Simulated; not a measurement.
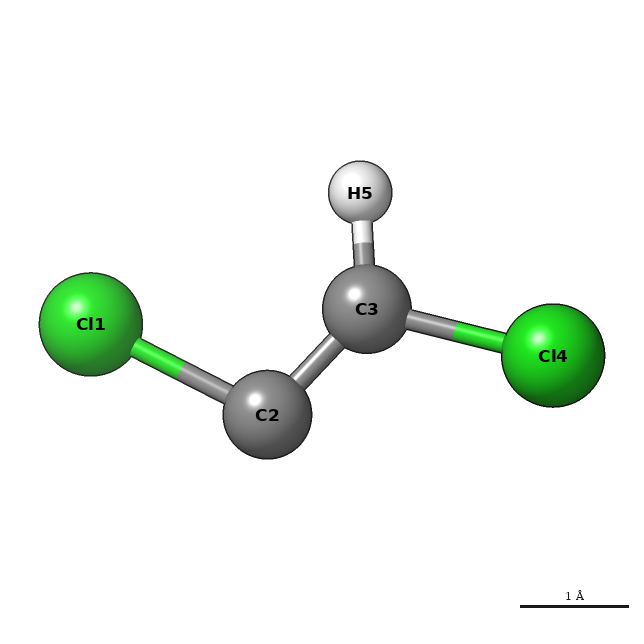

The view is orthographic, and the bar gives the scale. Charge −1, singlet. The computed structure is the end point of a PBE-D4/def2-SVPD optimisation. No frequency run is at hand to confirm it as a minimum.

Reconstruct the coordinates (Å) as seen: x to the right, y up, z towards the viewer, origin at the mean of the atomic positions.

```xyz
5
C2HCl2
Cl  -2.20  -0.05  -0.34
C   -0.56  -0.89   0.08
C    0.36   0.09   0.04
Cl   2.09  -0.34   0.40
H    0.30   1.18  -0.18
```

Timing: the run behind this (5 atoms in its input) took 12 s of wall time on 2 threads of Arm Neoverse V2. The host was shared with other jobs. The program was a development build.
